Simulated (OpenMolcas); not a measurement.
**GaH2 (SMILES [GaH2]): levels of theory compared**

Wanted: a comparison of 6 runs (UHF/3-21G, UB3LYP/6-31G*, UPBE0/def2-SVP, URPBE/pcseg-2, ROMP2/6-31G*) of GaH2. 

The calculation is run with OpenMolcas 26.06.

5 further runs of the same task are left out: 5 set aside as unsound or not needed.

## (1) The molecule

GaH2 has 3 atoms, charge 0, and is taken as a doublet. SMILES: `[GaH2]`. The shape comes from GFN2-xTB, which is rough for such elements, and wasn't checked as a minimum.

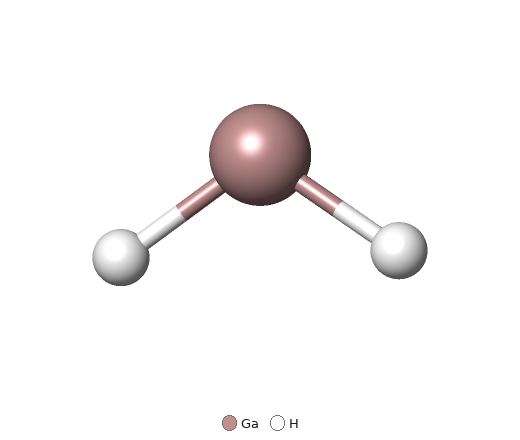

Viewed from a chosen angle; gallium pink, hydrogen white.

## (2) Energy and forces at UHF/3-21G (run 1)

geom.xyz

```xyz
3

Ga    -0.545290     0.319030    -0.303200
H      0.808100     1.175910     0.588180
H     -0.262810    -1.494950    -0.284980
```

run.inp

```
&GATEWAY
 BASLIB=$CurrDir
 COORD=geom.xyz
 BASIS=3-21G
 GROUP=NoSym

&SEWARD

&SCF
 UHF
 SPIN=2
 THRESHOLDS=1e-10 1e-07 1e-07 1e-05
 PRORBITALS=1 2

&ALASKA
```

The basis set 3-21G is read from a file made from the Basis Set Exchange's data (not shown).

The run is started by

```console
$ export MOLCAS_MEM=1860
$ pymolcas run.inp > run.log
```

What it wrote:

```text
--- Start Module: gateway ---
[...]
--- Stop Module: gateway /rc=_RC_ALL_IS_WELL_ ---
[...]
      Basis functions           26
[...]
--- Start Module: scf ---
[...]
       Convergence after  16 Iterations
[...]
::    Total SCF energy                              -1914.9023649305
[...]
      Total spin, S                                     0.5074655858
[...]
      Total electronic charge=   33.000000
      Total            charge=   -0.000000
[...]
      Dipole Moment (debye):
      Origin of the operator (angstrom)=   -0.5221    0.3054   -0.2903
                   X= -1.1665E+00               Y=  6.8804E-01               Z= -6.4817E-01           Total=  1.5014E+00
      Quadrupole Moment (debye*angstrom):
[...]
--- Stop Module: scf /rc=_RC_ALL_IS_WELL_ ---
--- Start Module: alaska ---
[...]
 *              Molecular gradients               *
 **************************************************
  Irreducible representation: a
 ------------------------------------------------------------------------------------------
                              X                       Y                       Z
 ------------------------------------------------------------------------------------------
  GA1              -3.59302768062975E-02    2.12037504085316E-02   -1.99631435068324E-02
  H2                2.74258988458418E-02    1.31323518192543E-02    1.77070515737703E-02
  H3                8.50437796045511E-03   -3.43361022277859E-02    2.25609193306270E-03
 ------------------------------------------------------------------------------------------
--- Stop Module: alaska /rc=_RC_ALL_IS_WELL_ ---
[...]
```

Run time: 2 s. Hardware: 1 thread of Arm Neoverse V1, shared host; peak memory 0.37 GiB.

## (3) Energy and gradient at UB3LYP/6-31G(d) (spherical functions) (run 2)

input.xyz

```xyz
3

Ga    -0.545290     0.319030    -0.303200
H      0.808100     1.175910     0.588180
H     -0.262810    -1.494950    -0.284980
```

test.inp

```
* GaH2 Kohn-Sham DFT
&GATEWAY
BasLib
$CurrDir
Coord
input.xyz
Basis
6-31Gs
Group
NoSym
&SEWARD
GridInput
Grid=UltraFine
End of Grid
&SCF
UHF
Spin
2
KSDFT
B3LYP
Thresholds
1e-10 1e-07 1e-07 1e-05
PrOrbitals
1 1
&ALASKA
```

The basis set 6-31G* is read from a file made from the Basis Set Exchange's data (not shown).

The run is started by

```console
$ export MOLCAS_MEM=1860
$ pymolcas test.inp > test.log
```

What it wrote:

```text
--- Start Module: gateway ---
[...]
--- Stop Module: gateway /rc=_RC_ALL_IS_WELL_ ---
[...]
      Basis functions           36
[...]
--- Start Module: scf ---
[...]
       Convergence after  14 Iterations
[...]
::    Total KS-DFT energy                           -1925.7468036579
[...]
      Total spin, S                                     0.5033161026
[...]
      Total electronic charge=   33.000000
      Total            charge=   -0.000000
[...]
      Dipole Moment (debye):
      Origin of the operator (angstrom)=   -0.5221    0.3054   -0.2903
                   X= -6.9025E-01               Y=  4.0886E-01               Z= -3.8338E-01           Total=  8.8915E-01
      Quadrupole Moment (debye*angstrom):
[...]
--- Stop Module: scf /rc=_RC_ALL_IS_WELL_ ---
[...]
--- Start Module: alaska ---
[...]
 *              Molecular gradients               *
 **************************************************
  Irreducible representation: a
 ------------------------------------------------------------------------------------------
                              X                       Y                       Z
 ------------------------------------------------------------------------------------------
  GA1              -2.84527557945164E-02    1.67961019190521E-02   -1.58081441976194E-02
  H2                2.15727325511237E-02    1.00377968227727E-02    1.39034759439198E-02
  H3                6.88002324339243E-03   -2.68338987418248E-02    1.90466825370357E-03
 ------------------------------------------------------------------------------------------
--- Stop Module: alaska /rc=_RC_ALL_IS_WELL_ ---
[...]
```

It took 7.8 s on 1 thread of Arm Neoverse V1, shared host; peak memory 0.37 GiB.

Run 3 isn't shown in full; the table further down has it.

## (4) Energy and forces at UPBE0/def2-SVP (run 4)

test.inp

```
* GaH2 Kohn-Sham DFT
&GATEWAY
BASLIB=$CurrDir
COORD
3
angstrom
Ga      -0.545290       0.319030      -0.303200
H        0.808100       1.175910       0.588180
H       -0.262810      -1.494950      -0.284980
BASIS=def2-SVP
GROUP=NoSym
&SEWARD
GRIDINPUT
Grid=UltraFine
End of Grid
&SCF
UHF
SPIN=2
KSDFT=PBE0
THRESHOLDS=1e-10 1e-07 1e-07 1e-05
PRORBITALS=0
&ALASKA
```

The basis set def2-SVP is read from a file made from the Basis Set Exchange's data (not shown).

The run is started by

```console
$ export MOLCAS_MEM=1860
$ pymolcas test.inp > test.log
```

What it wrote:

```text
--- Start Module: gateway ---
[...]
--- Stop Module: gateway /rc=_RC_ALL_IS_WELL_ ---
[...]
      Basis functions           42
[...]
--- Start Module: scf ---
[...]
       Convergence after  16 Iterations
[...]
::    Total KS-DFT energy                           -1925.4635417287
[...]
      Total spin, S                                     0.5031366822
[...]
      Total electronic charge=   33.000000
      Total            charge=   -0.000000
[...]
      Dipole Moment (debye):
      Origin of the operator (angstrom)=   -0.5221    0.3054   -0.2903
                   X= -8.1423E-01               Y=  4.8146E-01               Z= -4.5231E-01           Total=  1.0485E+00
      Quadrupole Moment (debye*angstrom):
[...]
--- Stop Module: scf /rc=_RC_ALL_IS_WELL_ ---
[...]
--- Start Module: alaska ---
[...]
 *              Molecular gradients               *
 **************************************************
  Irreducible representation: a
 ------------------------------------------------------------------------------------------
                              X                       Y                       Z
 ------------------------------------------------------------------------------------------
  GA1              -3.26351831824558E-02    1.92456006700330E-02   -1.81335086887953E-02
  H2                2.49891092370236E-02    1.21199209258531E-02    1.61467821818659E-02
  H3                7.64607394542727E-03   -3.13655215958901E-02    1.98672650692894E-03
 ------------------------------------------------------------------------------------------
--- Stop Module: alaska /rc=_RC_ALL_IS_WELL_ ---
[...]
```

It took 9.3 s on 1 thread of Arm Neoverse V1, shared host; peak memory 0.38 GiB.

Run 5 isn't shown in full; the table further down has it.

## (5) The energy at ROMP2/6-31G(d) (Cholesky decomposition, Cartesian functions) (run 6)

test.input

```
* GaH2 ROMP2
>>> EXPORT MOLCAS_PRINT=2

&GATEWAY
  Coord
  3
  angstrom
  Ga      -0.545290       0.319030      -0.303200
  H        0.808100       1.175910       0.588180
  H       -0.262810      -1.494950      -0.284980
  Basis
  6-31G*
  Group
  NoSym

&SEWARD
  High

&SCF
  UHF
  Spin
  2
  PrOrbitals
  1 2

&RASSCF
  FileOrb
  $Project.UnaOrb
  Spin
  2
  Nactel
  1 0 0
  Inactive
  16
  Ras2
  1
  OutOrbitals
  Canonical
  OrbListing
  Nothing

&CASPT2
  IPEA
  0.0
  Frozen
  9
```

The run is started by

```console
$ export MOLCAS_MEM=1860
$ pymolcas test.input > test.log
```

What it wrote:

```text
--- Start Module: gateway ---
[...]
--- Stop Module: gateway /rc=_RC_ALL_IS_WELL_ ---
[...]
      Basis functions           39
[...]
       Convergence after  11 Iterations
[...]
::    Total SCF energy                              -1924.0544750114
[...]
      Total spin, S                                     0.5113288275
[...]
--- Start Module: rasscf ---
[...]
      Number of active orbitals                  1
[...]
      Spin quantum number                      0.5
[...]
      Active orbitals                            1
[...]
      Number of CSFs                             1
[...]
      Number of root(s) required                 1
[...]
      Convergence after 10 iterations
[...]
      printout of CI-coefficients larger than  0.05 for root  1
      energy=   -1924.051460
      conf/sym  1     Coeff  Weight
             1  u   1.00000 1.00000
      Natural orbitals and occupation numbers for root  1
      sym 1:   1.000000
      ************************************************************************************************************************
      *                                                    Final results                                                     *
[...]
::    RASSCF root number  1 Total energy:  -1924.05146000
[...]
      Total electronic charge=   33.000000
      Total            charge=   -0.000000
[...]
      Dipole Moment (debye):
      Origin of the operator (angstrom)=   -0.5221    0.3054   -0.2903
                   X= -1.0350E+00               Y=  6.1183E-01               Z= -5.7496E-01           Total=  1.3327E+00
      Quadrupole Moment (debye*angstrom):
[...]
--- Stop Module: rasscf /rc=_RC_ALL_IS_WELL_ ---
--- Start Module: caspt2 ---
[...]
 ###    WARNING: User changed nr of frozen orbitals.                         ###
 ###############################################################################
[...]
      E2 (Variational):          -0.2357675423
      Total energy:           -1924.2872275464
[...]
      Reference weight:           0.94195
[...]
::    CASPT2 Root  1     Total energy:  -1924.28722755
[...]
--- Stop Module: caspt2 /rc=_RC_ALL_IS_WELL_ ---
[...]
```

It took 3.6 s on 1 thread of Arm Neoverse V1, shared host; peak memory 0.2 GiB.

## (6) All runs side by side

```
run                                                       level  integration grid  Cartesian functions   energy (Eh)  dipole moment (D)  HOMO energy (eV)  LUMO energy (eV)  wall time
  1                                                   UHF/3-21G                 –                   no  -1914.902365               1.50             -8.44              0.25        2 s
  2                         UB3LYP/6-31G* (spherical functions)         UltraFine                   no  -1925.746804               0.89             -5.97             -3.51      7.8 s
  3                         UB3LYP/6-31G* (Cartesian functions)         UltraFine                  yes  -1925.751319               0.91             -5.96             -3.50      8.1 s
  4                                              UPBE0/def2-SVP         UltraFine                   no  -1925.463542               1.05             -6.17             -3.11      9.3 s
  5                         URPBE/pcseg-2 (PCM tetrahydrofuran)                 –                   no  -1925.945012               1.26             -5.01             -3.78      9.9 s
  6  ROMP2/6-31G* (Cholesky decomposition, Cartesian functions)                 –                  yes  -1924.287228                  –                 –                 –      3.6 s
```

## (7) Summary of results

| quantity | value |
| --- | --- |
| run 6: total energy | -1924.28723 Eh |

What this shows: Over runs 1, 2, 3, 4, 5 the dipole moment (its size) runs from 0.89 D (UB3LYP/6-31G*) to 1.50 D (UHF/3-21G). The two ends differ in method and basis. Totals of different functionals can't be ranked against each other. All runs together took 41 s, the longest 9.9 s.
